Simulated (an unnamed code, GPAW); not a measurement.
# BN in line between two Au chains: transmission at several levels, part 3 of 3

How well does BN in line between two Au chains conduct at low bias, and how far do basis and functional move the answer?

GPAW 26.7.0 and the unnamed code; unnamed-code plane waves; Landauer transmission by layers, zero bias (the session's first sound run).

So far, transmission at the Fermi level (one spin): step 2 (plane-wave reference (PBE)) 0.216; step 3 (GPAW, dzp, PBE, GPAW) 0.226; step 4 (single-zeta polarised basis, PBE, GPAW) 0.261; step 5 (minimal basis, PBE, GPAW) 0.266; step 6 (LDA in the dzp basis: xc = "LDA") 0.209.

## (9) Functional revPBE: xc = "revPBE"

The functional moves levels against the Fermi level.

This step: GPAW LCAO, PAW setups; Landauer transmission from Green's functions with principal layers (ASE), zero bias (GPAW 26.7.0).

The input, run.py:

```python
import json
import numpy as np
from ase import Atoms
from ase.transport.calculators import TransportCalculator
from gpaw import GPAW, FermiDirac
from gpaw.lcao.tools import get_lcao_hamiltonian
from scipy.linalg import eigh

# The junction with lead layers at both ends, along the third cell vector
device = Atoms(
    ['Au', 'Au', 'Au', 'Au', 'Au', 'B', 'N', 'Au', 'Au', 'Au', 'Au', 'Au'],
    positions=[
        [4.50000, 4.50000, 1.30000],
        [4.50000, 4.50000, 3.90000],
        [4.50000, 4.50000, 6.50000],
        [4.50000, 4.50000, 9.10000],
        [4.50000, 4.50000, 11.70000],
        [4.50000, 4.50000, 13.73000],
        [4.50000, 4.50000, 15.01000],
        [4.50000, 4.50000, 16.92500],
        [4.50000, 4.50000, 19.52500],
        [4.50000, 4.50000, 22.12500],
        [4.50000, 4.50000, 24.72500],
        [4.50000, 4.50000, 27.32500]],
    cell=[[9.0, 0.0, 0.0], [0.0, 9.0, 0.0], [0.0, 0.0, 28.625]],
    pbc=True)

# One principal layer of the lead: the first 3 atoms of the device
lead = Atoms(
    ['Au', 'Au', 'Au'],
    positions=[
        [4.50000, 4.50000, 1.30000],
        [4.50000, 4.50000, 3.90000],
        [4.50000, 4.50000, 6.50000]],
    cell=[[9.0, 0.0, 0.0], [0.0, 9.0, 0.0], [0.0, 0.0, 7.8]],
    pbc=True)

settings = dict(mode='lcao', basis='dzp', xc='revPBE', h=0.18,
                occupations=FermiDirac(0.1), maxiter=250,
                mixer=dict(beta=0.1, nmaxold=8, weight=100.0),
                convergence=dict(density=0.0001))
energies = np.arange(-2, 2 + 1e-9, 0.05)
eta = 0.0001
n1, n2 = 1, 1
# k and -k transmit alike, so half of the mesh across the current serves
mesh = [(i, j) for i in range(n1) for j in range(n2) if (i, j) <= (-i % n1, -j % n2)]
weights = np.array([1 if (i, j) == (-i % n1, -j % n2) else 2 for i, j in mesh]) / (n1 * n2)

# [... helper functions left out ...]
fermi_lead = ground_state(lead, (1, 1, 15), 'lead.txt')
fermi_device = ground_state(device, (1, 1, 3), 'device.txt')
# [... loop over the mesh left out, but for ...]
        # Shift the lead onto the potential of the device's first layer
        shift = ((H[:, 0, 0] - H0[:, 0, 0]) / S0[0, 0]).real.mean()
# [...]
kT = 8.617333e-5 * 500
bias = [0.1, 0.2, 0.5, 1.0, 1.5, 2.0]
# [... integrals and printing left out ...]
```

The run is started by

```bash
$ OMP_NUM_THREADS=1 OPENBLAS_NUM_THREADS=2 python run.py
```

What it wrote:

```text
basis functions: device 176, principal layer 45
Fermi level: lead -4.5345 eV, device -4.6710 eV; lead shifted by -0.0163 eV
largest coupling past the next layer 2.61e-07 eV, largest misfit of the first layer 0.114 eV
  E-E_F (eV)   T (one spin)  [channel counts left out]
    -2.000    4.7312e-01
    -1.950    4.6172e-01
    -1.900    4.5447e-01
    -1.850    4.5203e-01
    -1.800    4.5480e-01
    -1.750    4.6302e-01
    -1.700    4.7689e-01
    -1.650    4.9664e-01
    -1.600    5.2246e-01
    -1.550    5.5457e-01
    -1.500    5.9312e-01
    -1.450    6.3829e-01
    -1.400    6.9047e-01
    -1.350    7.5107e-01
    -1.300    8.2480e-01
    -1.250    9.2841e-01
[...]
1.650    6.6264e-02
     1.700    6.5845e-02
     1.750    6.5479e-02
     1.800    6.5164e-02
     1.850    6.4896e-02
     1.900    6.4673e-02
     1.950    6.4491e-02
     2.000    6.4348e-02
conductance at 500 K: 0.27429 G0 a cell; thermopower 73.1 uV/K
current from the zero-bias T(E) at 0.1 V: 2.1932 uA
current from the zero-bias T(E) at 0.2 V: 4.8231 uA
current from the zero-bias T(E) at 0.5 V: 17.901 uA
current from the zero-bias T(E) at 1.0 V: 39.577 uA
current from the zero-bias T(E) at 1.5 V: 55.732 uA
current from the zero-bias T(E) at 2.0 V: 75.465 uA
```

Numbers from this step:

* conductance: 0.2743 G₀
* largest coupling past the next principal layer: 2.61e-7 eV
* largest misfit of the first principal layer: 0.1138 eV
* shift that aligns the lead: -0.01630 eV
* transmission at the Fermi level (one spin): 0.2289

One spin. Table of transmission, zone mean by energy, zero at the Fermi level:

```tsv
energy (eV)	transmission, zone mean
-2.000	0.473
-1.800	0.455
-1.600	0.522
-1.400	0.690
-1.200	1.14
-1.100	1.18
-1.000	1.08
-0.800	0.839
-0.600	0.678
-0.400	0.919
-0.200	1.41
0.000	0.229
0.200	0.160
0.400	0.122
0.600	0.100
0.800	0.0873
1.000	0.0790
1.200	0.0732
1.400	0.0693
1.600	0.0667
1.800	0.0652
2.000	0.0643
```

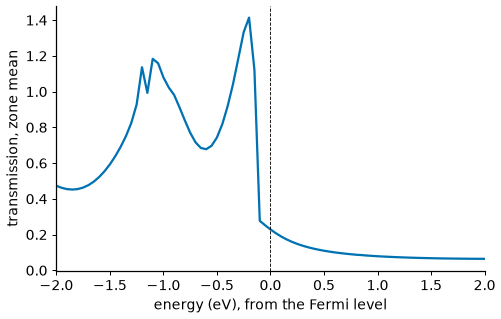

Transmission, zone mean against energy.

Not self-consistent under bias; the bias window is split evenly. Table of current through one cell, from the zero-bias transmission by bias:

```tsv
bias (V)	current through one cell, from the zero-bias transmission (μA)
0.100	2.19
0.200	4.82
0.500	17.9
1.000	39.6
1.500	55.7
2.000	75.5
```

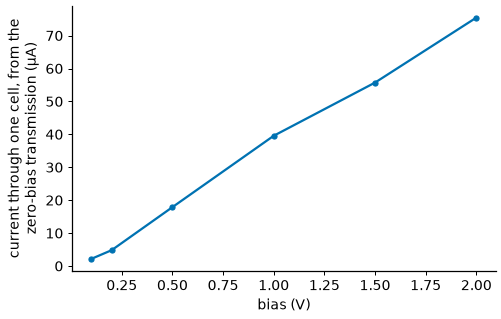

Current through one cell, from the zero-bias transmission against bias.

Transmission of the three most open eigenchannels against energy, zero at the Fermi level:

```tsv
energy (eV)	channel 1	channel 2	channel 3
-2.0000	0.189	0.189	0.0944
-1.7500	0.176	0.176	0.111
-1.5000	0.223	0.223	0.147
-1.2500	0.317	0.306	0.306
-1.0000	0.454	0.313	0.313
-0.7500	0.273	0.248	0.248
-0.5000	0.252	0.252	0.240
-0.2500	0.496	0.496	0.342
0.0000	0.229	1.3e-10	1.3e-10
0.2500	0.148	0	0
0.5000	0.110	0	0
0.7500	0.0901	0	0
1.0000	0.0790	0	0
1.2500	0.0721	0	0
1.5000	0.0679	0	0
1.7500	0.0655	0	0
2.0000	0.0643	0	0
```

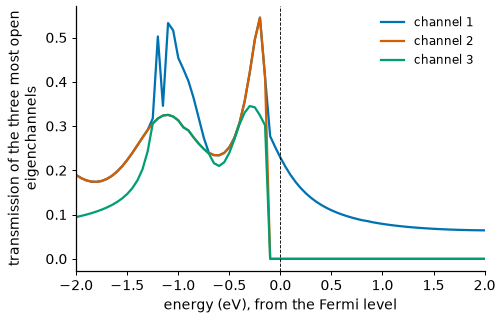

Transmission of the three most open eigenchannels, plotted against energy.

The conductance, 0.274 G₀, lies 1.1 % below that of the dzp run.

## (10) Potential alignment off

Without the shift, lead and junction are matched by their Fermi levels alone.

Edit run.py of step 9 so:

```diff
@@ -37,3 +37,3 @@
 
-settings = dict(mode='lcao', basis='dzp', xc='revPBE', h=0.18,
+settings = dict(mode='lcao', basis='dzp', xc='PBE', h=0.18,
                 occupations=FermiDirac(0.1), maxiter=250,
@@ -52,4 +52,4 @@
 # [... loop over the mesh left out, but for ...]
-        # Shift the lead onto the potential of the device's first layer
-        shift = ((H[:, 0, 0] - H0[:, 0, 0]) / S0[0, 0]).real.mean()
+        # Lead and device are aligned by their Fermi levels alone
+        shift = 0.0
 # [...]
```

What it wrote:

```text
basis functions: device 176, principal layer 45
Fermi level: lead -4.6464 eV, device -4.7761 eV; lead shifted by 0.0000 eV
largest coupling past the next layer 2.46e-07 eV, largest misfit of the first layer 0.099 eV
  E-E_F (eV)   T (one spin)  [channel counts left out]
    -2.000    4.8184e-01
    -1.950    4.6606e-01
    -1.900    4.5469e-01
    -1.850    4.4879e-01
    -1.800    4.4891e-01
    -1.750    4.5536e-01
    -1.700    4.6836e-01
    -1.650    4.8814e-01
    -1.600    5.1491e-01
    -1.550    5.4885e-01
    -1.500    5.9006e-01
    -1.450    6.3858e-01
    -1.400    6.9459e-01
    -1.350    7.5925e-01
    -1.300    8.3772e-01
    -1.250    9.5117e-01
[...]
1.650    6.4921e-02
     1.700    6.4583e-02
     1.750    6.4288e-02
     1.800    6.4033e-02
     1.850    6.3815e-02
     1.900    6.3630e-02
     1.950    6.3477e-02
     2.000    6.3352e-02
conductance at 500 K: 0.27976 G0 a cell; thermopower 76.77 uV/K
current from the zero-bias T(E) at 0.1 V: 2.2409 uA
current from the zero-bias T(E) at 0.2 V: 4.9488 uA
current from the zero-bias T(E) at 0.5 V: 18.241 uA
current from the zero-bias T(E) at 1.0 V: 40.157 uA
current from the zero-bias T(E) at 1.5 V: 56.574 uA
current from the zero-bias T(E) at 2.0 V: 76.285 uA
```

Numbers from this step:

| Quantity | Value |
| --- | --- |
| conductance | 0.2798 G₀ |
| largest coupling past the next principal layer | 2.46e-7 eV |
| largest misfit of the first principal layer | 0.09905 eV |
| shift that aligns the lead | 0 eV |
| transmission at the Fermi level (one spin) | 0.2304 |

One spin. The transmission, zone mean by energy, zero at the Fermi level:

```tsv
energy (eV)	transmission, zone mean
-2.0000	0.482
-1.7500	0.455
-1.5000	0.590
-1.2500	0.951
-1.2000	1.22
-1.1000	1.20
-1.0000	1.09
-0.7500	0.775
-0.5000	0.773
-0.2500	1.30
-0.2000	1.37
0.0000	0.230
0.2500	0.144
0.5000	0.105
0.7500	0.0860
1.0000	0.0757
1.2500	0.0697
1.5000	0.0662
1.7500	0.0643
2.0000	0.0634
```

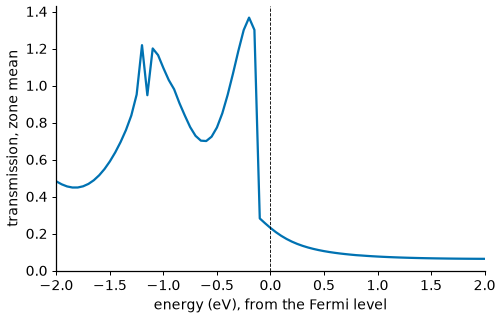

Transmission, zone mean, plotted against energy.

Not self-consistent under bias; the bias window is split evenly. Table of current through one cell, from the zero-bias transmission by bias:

```tsv
bias (V)	current through one cell, from the zero-bias transmission (μA)
0.100	2.24
0.200	4.95
0.500	18.2
1.000	40.2
1.500	56.6
2.000	76.3
```

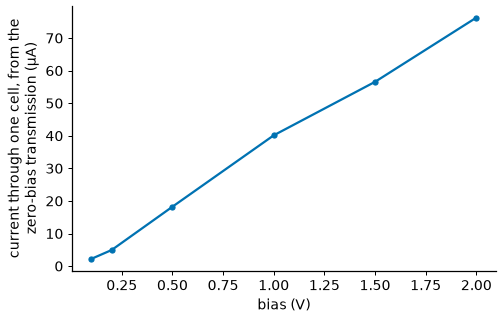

Current through one cell, from the zero-bias transmission, plotted against bias.

Transmission of the three most open eigenchannels against energy, zero at the Fermi level:

```tsv
energy (eV)	channel 1	channel 2	channel 3
-2.000	0.195	0.195	0.0916
-1.800	0.172	0.172	0.104
-1.600	0.195	0.195	0.125
-1.400	0.261	0.261	0.172
-1.200	0.561	0.329	0.329
-1.000	0.449	0.322	0.322
-0.800	0.298	0.270	0.270
-0.600	0.252	0.252	0.196
-0.400	0.330	0.330	0.290
-0.200	0.519	0.519	0.329
0.000	0.230	2.7e-10	2.7e-10
0.200	0.156	0	0
0.400	0.117	0	0
0.600	0.0959	0	0
0.800	0.0833	0	0
1.000	0.0757	0	0
1.200	0.0707	0	0
1.400	0.0674	0	0
1.600	0.0653	0	0
1.800	0.0640	0	0
2.000	0.0634	0	0
```

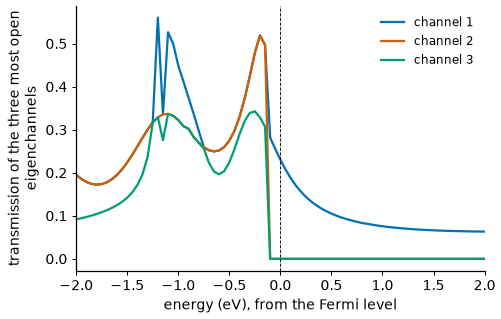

Transmission of the three most open eigenchannels, plotted against energy.

The conductance, 0.280 G₀, lies 0.9 % above that of the dzp run.

## (11) What came out

```
conductance                                        : 0.277 G₀
transmission at the Fermi level, mean of the spins : 0.226
```

In words: In the dzp basis the junction conducts 0.277 G₀ at 500 K, with T = 0.226 a spin at the Fermi level; no smaller basis tried comes within 10 % of that conductance. The conductance differs from T at the Fermi level because it averages T(E) over the thermal window, about 0.15 eV wide, in which T changes. Plane waves (PBE) give T = 0.216 there. At the Fermi level one eigenchannel carries the current (0.23). Measured against the first run (pw-pbe), the nearest curve is that of dzp (r.m.s. 0.11) and the farthest that of sz (0.38). Wall time: 197 s (pw-pbe), on a shared host. The geometry was built from estimated bond lengths and not relaxed, so the numbers describe this model structure. Spin-orbit coupling is left out, which matters for the heavy atoms here. An evenly spaced straight chain is an idealisation: free chains tend to dimerise, zigzag or, where a band edge lies near the Fermi level, turn magnetic. The currents use the zero-bias T(E) throughout, which holds only while the bias is small against the distance to the nearest feature. Within about eight thermal energies of the Fermi level ln T(E) bends sharply from one computed energy to the next, or the lead's channel count changes, so the thermal averages, above all the thermopower, rest on an interpolation that may be rough.

[Logs are printed without paths, hosts, clocks, repeated set-up lines and the standing remarks that a program may print on its own settings, such as how far it seeks lower states.]

[Hosts, paths, dates, database ids (printed as entryN), source tags and the programs' standing remarks are cut or masked in the printed files.]
